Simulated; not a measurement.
# Pair distribution of amorphous 71Al₂O₃–29TiO₂ (mol %)

Amorphous 71Al₂O₃–29TiO₂ (mol %) at 3.12 g/cm³. 137 atoms were melted at 4000 K with the pair potential of Pedone and co-workers (2006) and cooled to 300 K at 1000 K/ps. After that cell and atoms were relaxed with PBE, which took the density from 3.32 to 3.12 g/cm³. g(r) compares the number of pairs at each distance with that of a uniform spread of atoms; distances are smeared by 0.09 Å.

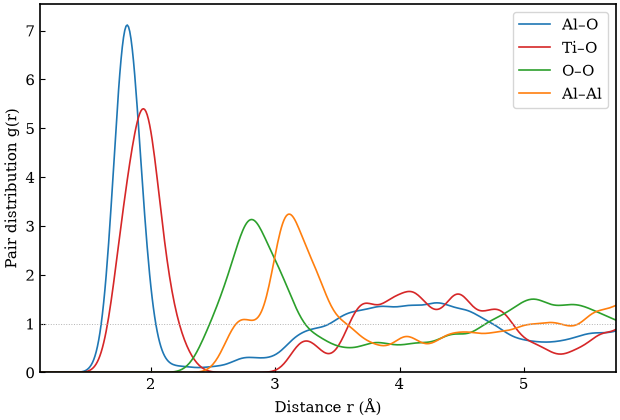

g(r) of Al–O peaks at 1.8 Å. Counted to 2.4 Å, an Al atom has 4.5 O neighbours on average, and 0.1 Å less makes that 4.4. The Ti–O bonds average 1.97 Å, with a spread of 0.13 Å, and no Ti–O pair lies between 2.30 and 3.18 Å, so neighbours can be counted without a choice of cutoff: 5.33 for each Ti atom on average. Beyond 5.7 Å, half the width of the box, the cell's own copies would show.

Values given without a source come from calculations.

Cost of the run (cell relaxation, PBE, Ti9Al44O84, 137 atoms, k-mesh 1×1×1, cutoff 420 eV): 4.8 min of wall time on 4 threads of Intel Xeon Platinum 8259CL at 2.50GHz (Skylake/Cascade Lake), shared host.
